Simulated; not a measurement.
**Pulling apart: 2-atom Al bridge, between Al (111) faces with pyramids**

Wanted: the geometry, energy and conductance at each step of a pull.

Main program and level: unnamed code; DFT PBE, plane waves, PAW; relaxation of a junction, electrodes held but for their tips, in the first sound run; inputs show where later runs differ.

## Step 1: Starting point

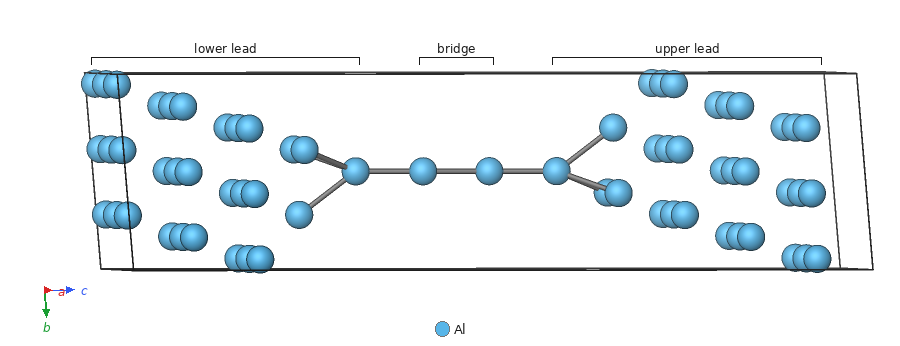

The starting structure, seen from the side, with the c axis across the page (aluminium blue).

The cell holds 64 atoms: 64 Al. Its edges and angles: a = 8.570 Å, b = 8.570 Å, c = 28.379 Å, α = 90.0°, β = 90.0°, γ = 60.0°. Electrodes: Al (111) 3x3 face with a four-atom pyramid; the apex atoms were set 7.713 Å apart. Regions: lower lead, 31 atoms (31 Al); bridge, 2 atoms (2 Al); upper lead, 31 atoms (31 Al). The structure is stacked along c, and the current runs across the ab planes.

## Step 2: Relaxation of the scattering region, displacement 0 Å

The bridge and the electrodes' tips relax, while 54 atoms stay at the lead's spacing, so that the ends still repeat as a lead.

The input, input.yaml:

```yaml
crystal:
  lattice:
    - [8.570134188, 0.0, 0.0]
    - [4.285067094, 7.4219539206, 0.0]
    - [0.0, 0.0, 28.3790272447]
  atoms:
    - { symbol: Al, position: [0.722222222, 0.722222222, 0.0] }
    - { symbol: Al, position: [0.722222222, 0.055555556, 0.0] }
    - { symbol: Al, position: [0.722222222, 0.388888889, 0.0] }
    - { symbol: Al, position: [0.055555556, 0.722222222, 0.0] }
    - { symbol: Al, position: [0.055555556, 0.055555556, 0.0] }
    - { symbol: Al, position: [0.055555556, 0.388888889, 0.0] }
    - { symbol: Al, position: [0.388888889, 0.722222222, 0.0] }
    - { symbol: Al, position: [0.388888889, 0.055555556, 0.0] }
    - { symbol: Al, position: [0.388888889, 0.388888889, 0.0] }
    - { symbol: Al, position: [0.833333333, 0.833333333, 0.082190805] }
    - { symbol: Al, position: [0.833333333, 0.166666667, 0.082190805] }
    - { symbol: Al, position: [0.833333333, 0.5, 0.082190805] }
    - { symbol: Al, position: [0.166666667, 0.833333333, 0.082190805] }
    - { symbol: Al, position: [0.166666667, 0.166666667, 0.082190805] }
    - { symbol: Al, position: [0.166666667, 0.5, 0.082190805] }
    - { symbol: Al, position: [0.5, 0.833333333, 0.082190805] }
    - { symbol: Al, position: [0.5, 0.166666667, 0.082190805] }
    - { symbol: Al, position: [0.5, 0.5, 0.082190805] }
    - { symbol: Al, position: [0.944444444, 0.944444444, 0.16438161] }
    - { symbol: Al, position: [0.944444444, 0.277777778, 0.16438161] }
    - { symbol: Al, position: [0.944444444, 0.611111111, 0.16438161] }
    - { symbol: Al, position: [0.277777778, 0.944444444, 0.16438161] }
    - { symbol: Al, position: [0.277777778, 0.277777778, 0.16438161] }
    - { symbol: Al, position: [0.277777778, 0.611111111, 0.16438161] }
    - { symbol: Al, position: [0.611111111, 0.944444444, 0.16438161] }
    - { symbol: Al, position: [0.611111111, 0.277777778, 0.16438161] }
    - { symbol: Al, position: [0.611111111, 0.611111111, 0.16438161] }
    - { symbol: Al, position: [0.388888889, 0.388888889, 0.246572414] }
    - { symbol: Al, position: [0.722222222, 0.388888889, 0.246572414] }
    - { symbol: Al, position: [0.388888889, 0.722222222, 0.246572414] }
    - { symbol: Al, position: [0.5, 0.5, 0.323009863] }
    - { symbol: Al, position: [0.511668429, 0.5, 0.413606353] }
    - { symbol: Al, position: [0.488331571, 0.5, 0.504202843] }
    - { symbol: Al, position: [0.5, 0.5, 0.594799333] }
    - { symbol: Al, position: [0.611111111, 0.611111111, 0.671236781] }
    - { symbol: Al, position: [0.277777778, 0.611111111, 0.671236781] }
    - { symbol: Al, position: [0.611111111, 0.277777778, 0.671236781] }
    - { symbol: Al, position: [0.388888889, 0.388888889, 0.753427586] }
    - { symbol: Al, position: [0.388888889, 0.722222222, 0.753427586] }
    - { symbol: Al, position: [0.388888889, 0.055555556, 0.753427586] }
    - { symbol: Al, position: [0.722222222, 0.388888889, 0.753427586] }
    - { symbol: Al, position: [0.722222222, 0.722222222, 0.753427586] }
    - { symbol: Al, position: [0.722222222, 0.055555556, 0.753427586] }
    - { symbol: Al, position: [0.055555556, 0.388888889, 0.753427586] }
    - { symbol: Al, position: [0.055555556, 0.722222222, 0.753427586] }
    - { symbol: Al, position: [0.055555556, 0.055555556, 0.753427586] }
    - { symbol: Al, position: [0.5, 0.5, 0.83561839] }
    - { symbol: Al, position: [0.5, 0.833333333, 0.83561839] }
    - { symbol: Al, position: [0.5, 0.166666667, 0.83561839] }
    - { symbol: Al, position: [0.833333333, 0.5, 0.83561839] }
    - { symbol: Al, position: [0.833333333, 0.833333333, 0.83561839] }
    - { symbol: Al, position: [0.833333333, 0.166666667, 0.83561839] }
    - { symbol: Al, position: [0.166666667, 0.5, 0.83561839] }
    - { symbol: Al, position: [0.166666667, 0.833333333, 0.83561839] }
    - { symbol: Al, position: [0.166666667, 0.166666667, 0.83561839] }
    - { symbol: Al, position: [0.611111111, 0.611111111, 0.917809195] }
    - { symbol: Al, position: [0.611111111, 0.944444444, 0.917809195] }
    - { symbol: Al, position: [0.611111111, 0.277777778, 0.917809195] }
    - { symbol: Al, position: [0.944444444, 0.611111111, 0.917809195] }
    - { symbol: Al, position: [0.944444444, 0.944444444, 0.917809195] }
    - { symbol: Al, position: [0.944444444, 0.277777778, 0.917809195] }
    - { symbol: Al, position: [0.277777778, 0.611111111, 0.917809195] }
    - { symbol: Al, position: [0.277777778, 0.944444444, 0.917809195] }
    - { symbol: Al, position: [0.277777778, 0.277777778, 0.917809195] }
kpoints:
  mp_grid: { grid: [2, 2, 1] }
scf:
  occupations: { method: fermi_dirac, width: 0.1 }
hamiltonian:
  xc: pbe
relax:
  constraints:
    - { sites: [0, 1, 2, 3, 4, 5, 6, 7, 8, 9, 10, 11, 12, 13, 14, 15, 16, 17, 18, 19, 20, 21, 22, 23, 24, 25, 26, 37, 38, 39, 40, 41, 42, 43, 44, 45, 46, 47, 48, 49, 50, 51, 52, 53, 54, 55, 56, 57, 58, 59, 60, 61, 62, 63] }
  f_tol: 0.05
  max_steps: 45
```

Command:

```bash
> dft run input.yaml --threads 16 --pin off --max-ram 61440MiB --backend cuda --events-out ev --progress --plain --runs-dir out
```

Numbers of over 12 decimals in the logs are rounded to 6 here.

Log:

```text
Engine: dft, aarch64-unknown-linux-gnu
Pseudopotentials: kind: paw
Pseudopotential: Al, paw, valence charge 3, recommended cutoff 420 eV (normal), Al.paw
Functional definition: PBE
  parameter kappa = 0.804
  parameter beta = 0.066725
  exchange = pbe_x(kappa = kappa, mu = beta*pi^2/3)
  correlation = pbe_c(beta = beta)
[...]
Crystal: 64 atoms, lattice volume = 1805.109 Å³
Basis set: ecut = 420 eV, 35309 PW (Γ), exchange–correlation on 120×120×384 points (8 copies of the dense FFT grid, shifted against one another)
Bands: 160, of which v1, the nominal top of the filled ones, is band 96 counted from 1 (95 counted from 0)
Symmetry: 2 space group operations
Space group: P-1 (ITA 2), of the structure as read, at distance tolerance 1.2e-4 Å
k-points: 4
Non-local potential: Al, projectors of the file, l = 0: 2, l = 1: 2, l = 2: 1
PAW form: soft (Blöchl's): semilocal exchange-correlation on the pseudo side does not see the compensation charge
PAW one-centre angular grid: Al, 110 points (default); XC on 64 Gauss nodes
Initial density: superposition of atomic densities (neutral atoms: chi_scale 0, normalization atom), corrected by the library's trained network
Initial wavefunctions: pseudopotential atomic-orbital guess
[...]
Functional: x = pbe(κ = 0.804, μ = 0.219515), c = pbe(β = 0.066725)
SCF iter   1: F=—  HF=-34387.595760 eV  |F-HF|=—  |Δ(HF+E_count)|=         —  Δρ=3.46e-3  dr2=5.82e0  ethr=1.77e-3  ⟨swp⟩=10.0  Hψ=4140  notcnv=0  defer=17
preconditioner: auto → LDOS  [metal: Δε(μ)=0.020 eV  Ē_g=6.192 eV  σ=0.100 eV  W_gap=0.05  n_scr=214 (ndim 8)  ℏωp=12.1 eV  f_vac=0.249  D(μ)=33.61/eV (n_scr^D=202)  β→1.0]
SCF iter   2: F=—  HF=-34387.447224 eV  |F-HF|=—  |Δ(HF+E_count)|=   1.49e-1  Δρ=9.28e-4  dr2=1.44e-1  ethr=1.77e-3  ⟨swp⟩=2.5  Hψ=745  notcnv=0  defer=30
[...]
SCF iter   6: F=-34387.441710 eV  HF=-34387.441714 eV  |F-HF|=4.35e-6  |Δ(HF+E_count)|=   3.80e-6  Δρ=8.18e-6  dr2=6.41e-6  ethr=1.85e-8  ⟨swp⟩=3.0  Hψ=2093  notcnv=0
SCF 1 converged in 6 iterations: F = -34387.441710 eV  dr2 = 6.41e-6
  greatest PAW one-centre occupation: 0.504 electrons in one spin orbital (limit 2), on the Al atom at site 32 (counted from 0), in its partial waves of l = 0
relax step   1: F+E_penalty+E_count = -34387.44170952 eV  Δ(F+E_penalty+E_count) = +0.000e0 eV  max|allowed force component| = 5.927e-1 eV/Å  Δτ_max = 0.0000 Å  (6 SCF iters, dr2 threshold 6.25e-5 eV, accepted)
[...]
preconditioner: auto → LDOS  [metal: Δε(μ)=0.030 eV  Ē_g=6.222 eV  σ=0.100 eV  W_gap=0.07  n_scr=214 (ndim 8)  ℏωp=12.1 eV  f_vac=0.257  D(μ)=34.35/eV (n_scr^D=214)  β→1.0]
[...]
SCF 2 converged in 6 iterations: F = -34387.720277 eV  dr2 = 1.43e-5
  greatest PAW one-centre occupation: 0.516 electrons in one spin orbital (limit 2), on the Al atom at site 32 (counted from 0), in its partial waves of l = 0
relax step   2: F+E_penalty+E_count = -34387.72027698 eV  Δ(F+E_penalty+E_count) = -2.786e-1 eV  max|allowed force component| = 3.141e-1 eV/Å  Δτ_max = 0.1929 Å  (6 SCF iters, dr2 threshold 2.20e-5 eV, accepted)
[...]
SCF 3 converged in 6 iterations: F = -34387.792743 eV  dr2 = 2.82e-6
[...]
relax step   3: F+E_penalty+E_count = -34387.79274291 eV  Δ(F+E_penalty+E_count) = -7.247e-2 eV  max|allowed force component| = 1.818e-1 eV/Å  Δτ_max = 0.0787 Å  (6 SCF iters, dr2 threshold 6.17e-6 eV, accepted)
[...]
relax step   4: F+E_penalty+E_count = -34387.87457844 eV  Δ(F+E_penalty+E_count) = -8.184e-2 eV  max|allowed force component| = 1.877e-1 eV/Å  Δτ_max = 0.1952 Å  (7 SCF iters, dr2 threshold 9.28e-6 eV, accepted)
[...]
relax step   5: F+E_penalty+E_count = -34387.92112131 eV  Δ(F+E_penalty+E_count) = -4.654e-2 eV  max|allowed force component| = 6.641e-2 eV/Å  Δτ_max = 0.1927 Å  (6 SCF iters, dr2 threshold 1.18e-5 eV, accepted)
[...]
relax step   6: F+E_penalty+E_count = -34387.91482634 eV  Δ(F+E_penalty+E_count) = +6.295e-3 eV  max|allowed force component| = 8.501e-2 eV/Å  Δτ_max = 0.0900 Å  (8 SCF iters, rejected (line search))
[...]
relax step   7: F+E_penalty+E_count = -34387.92336286 eV  Δ(F+E_penalty+E_count) = -2.242e-3 eV  max|allowed force component| = 1.243e-2 eV/Å  Δτ_max = 0.0450 Å  (7 SCF iters, accepted)
[...]
relax step   8: F+E_penalty+E_count = -34387.92410967 eV  Δ(F+E_penalty+E_count) = -7.468e-4 eV  max|allowed force component| = 7.051e-3 eV/Å  Δτ_max = 0.0344 Å  (6 SCF iters, accepted)
[...]
relax step   9: F+E_penalty+E_count = -34387.92466577 eV  Δ(F+E_penalty+E_count) = -5.561e-4 eV  max|allowed force component| = 1.092e-2 eV/Å  Δτ_max = 0.0614 Å  (6 SCF iters, accepted)
[...]
SCF 10 converged in 7 iterations: F = -34387.925115 eV  dr2 = 3.08e-9
relax step  10: F+E_penalty+E_count = -34387.92511462 eV  Δ(F+E_penalty+E_count) = -4.488e-4 eV  max|allowed force component| = 1.744e-2 eV/Å  Δτ_max = 0.0735 Å  (7 SCF iters, accepted)
SCF converged after 7 iterations
[...]
- { symbol: Al, position: [0.055556, 0.388888889, 1.7187500294529867e-10] }
    - { symbol: Al, position: [0.388889, 0.722222, 1.7187500294529867e-10] }
    - { symbol: Al, position: [0.388889, 0.055556, 1.7187500294529867e-10] }
    - { symbol: Al, position: [0.388889, 0.388888889, 1.7187500294529867e-10] }
    - { symbol: Al, position: [0.833333333, 0.833333, 0.082191] }
    - { symbol: Al, position: [0.833333, 0.166667, 0.082191] }
    - { symbol: Al, position: [0.833333, 0.500000, 0.082191] }
    - { symbol: Al, position: [0.166666667, 0.833333, 0.082191] }
    - { symbol: Al, position: [0.166666667, 0.166667, 0.082191] }
    - { symbol: Al, position: [0.166667, 0.500000, 0.082191] }
    - { symbol: Al, position: [0.500000, 0.833333, 0.082191] }
    - { symbol: Al, position: [0.500000, 0.166667, 0.082191] }
    - { symbol: Al, position: [0.5, 0.500000, 0.082191] }
    - { symbol: Al, position: [0.944444, 0.944444, 0.164382] }
    - { symbol: Al, position: [0.944444, 0.277778, 0.164382] }
    - { symbol: Al, position: [0.944444, 0.611111, 0.164382] }
    - { symbol: Al, position: [0.277778, 0.944444, 0.164382] }
    - { symbol: Al, position: [0.277778, 0.277778, 0.164382] }
    - { symbol: Al, position: [0.277777778, 0.611111, 0.164382] }
    - { symbol: Al, position: [0.611111, 0.944444, 0.164382] }
    - { symbol: Al, position: [0.611111111, 0.277778, 0.164382] }
    - { symbol: Al, position: [0.611111111, 0.611111, 0.164382] }
    - { symbol: Al, position: [0.387521, 0.386790, 0.241298] }
    - { symbol: Al, position: [0.720825, 0.388262, 0.241159] }
    - { symbol: Al, position: [0.388082, 0.721999, 0.241252] }
    - { symbol: Al, position: [0.495080, 0.498732, 0.316271] }
    - { symbol: Al, position: [0.551491, 0.530395, 0.412887] }
    - { symbol: Al, position: [0.448509, 0.469605, 0.504922] }
    - { symbol: Al, position: [0.504920, 0.501268, 0.601538] }
    - { symbol: Al, position: [0.612479, 0.613210, 0.676511] }
    - { symbol: Al, position: [0.279175, 0.611738, 0.676650] }
    - { symbol: Al, position: [0.611918, 0.278001, 0.676558] }
    - { symbol: Al, position: [0.388889, 0.388888889, 0.753428] }
    - { symbol: Al, position: [0.388889, 0.722222, 0.753428] }
    - { symbol: Al, position: [0.388889, 0.055556, 0.753428] }
    - { symbol: Al, position: [0.722222222, 0.388888889, 0.753428] }
    - { symbol: Al, position: [0.722222222, 0.722222, 0.753428] }
    - { symbol: Al, position: [0.722222, 0.055556, 0.753428] }
    - { symbol: Al, position: [0.055556, 0.388888889, 0.753428] }
    - { symbol: Al, position: [0.055556, 0.722222, 0.753428] }
[...]
- { symbol: Al, position: [0.166667, 0.500000, 0.835618] }
    - { symbol: Al, position: [0.166666667, 0.833333, 0.835618] }
    - { symbol: Al, position: [0.166666667, 0.166667, 0.835618] }
    - { symbol: Al, position: [0.611111111, 0.611111, 0.917809] }
    - { symbol: Al, position: [0.611111, 0.944444, 0.917809] }
    - { symbol: Al, position: [0.611111111, 0.277778, 0.917809] }
    - { symbol: Al, position: [0.944444, 0.611111, 0.917809] }
    - { symbol: Al, position: [0.944444, 0.944444, 0.917809] }
    - { symbol: Al, position: [0.944444, 0.277778, 0.917809] }
    - { symbol: Al, position: [0.277777778, 0.611111, 0.917809] }
    - { symbol: Al, position: [0.277778, 0.944444, 0.917809] }
    - { symbol: Al, position: [0.277778, 0.277778, 0.917809] }
```

It took 5.3 s on 1 × NVIDIA GB200 with 16 threads of Arm Neoverse V2, shared host; peak memory 1.4 GiB; 17 s of CPU time.

Step by step:

| step | energy less that of the first step (eV) | largest force component (eV/Å) |
| --- | --- | --- |
| 1 | 0.0000 | 0.5927 |
| 2 | -0.2786 | 0.3141 |
| 3 | -0.3510 | 0.1818 |
| 4 | -0.4329 | 0.1877 |
| 5 | -0.4794 | 0.0664 |
| 6 | -0.4731 | 0.0850 |
| 7 | -0.4817 | 0.0124 |
| 8 | -0.4824 | 0.0071 |
| 9 | -0.4830 | 0.0109 |
| 10 | -0.4834 | 0.0174 |

Relaxation step 6 was tried and not accepted.

Forces are held to the 2 operations that the run works with; a distortion that breaks them can't arise in this run.

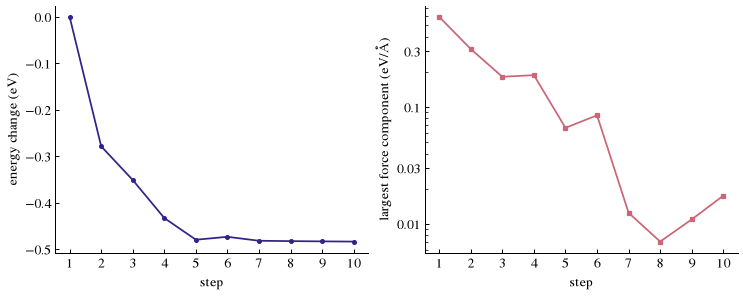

Energy and largest force along the relaxation.

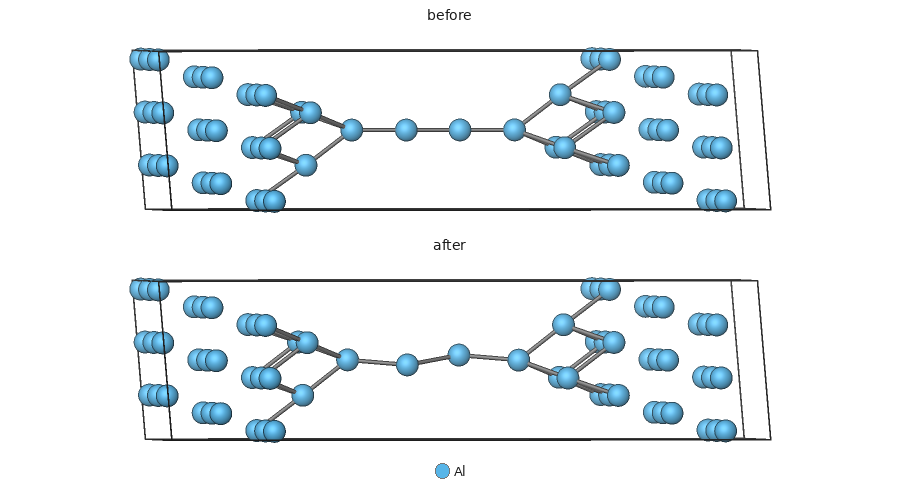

The structure before and after the relaxation, drawn at the same scale.

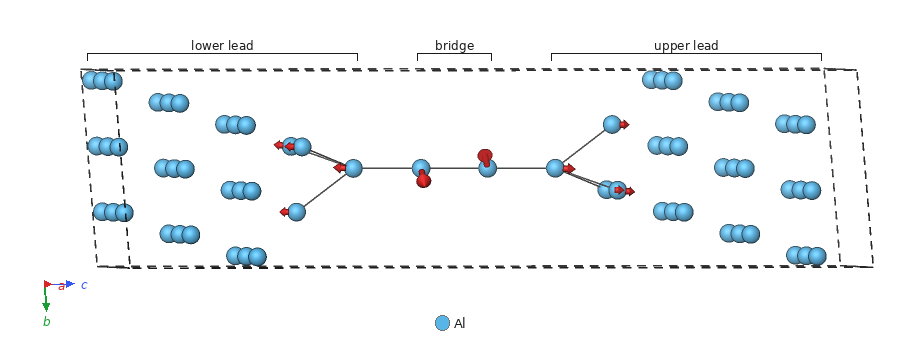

Displacements in the relaxation, exaggerated; the longest in the cell stands for 0.52 Å.

The atoms that moved most (Å):

| atom | dx | dy | dz | length |
| --- | --- | --- | --- | --- |
| Al32 | 0.472 | 0.226 | -0.020 | 0.523 |
| Al33 | -0.472 | -0.226 | 0.020 | 0.523 |
| Al31 | -0.048 | -0.009 | -0.191 | 0.197 |
| Al34 | 0.048 | 0.009 | 0.191 | 0.197 |
| Al36 | 0.015 | 0.005 | 0.154 | 0.154 |
| Al29 | -0.015 | -0.005 | -0.154 | 0.154 |
| Al35 | 0.021 | 0.016 | 0.150 | 0.152 |
| Al28 | -0.021 | -0.016 | -0.150 | 0.152 |

Numbers from this step:

| Item | Value |
| --- | --- |
| energy at zero smearing | -34387.3786 eV |

The largest force component on a free atom ends at 0.017 eV/Å, under the limit of 0.05. The apex atoms end 8.10 Å apart, and their nearest bridge atoms lie at 2.82 Å (Al–Al) and 2.82 Å (Al–Al).

[end of part 1 of 6]

[Logs are printed without paths, hosts, clocks, repeated set-up lines and the standing remarks that a program may print on its own settings, such as how far it seeks lower states.]

[Hosts, paths, dates, database ids (printed as entryN), source tags and the programs' standing remarks are cut or masked in the printed files.]
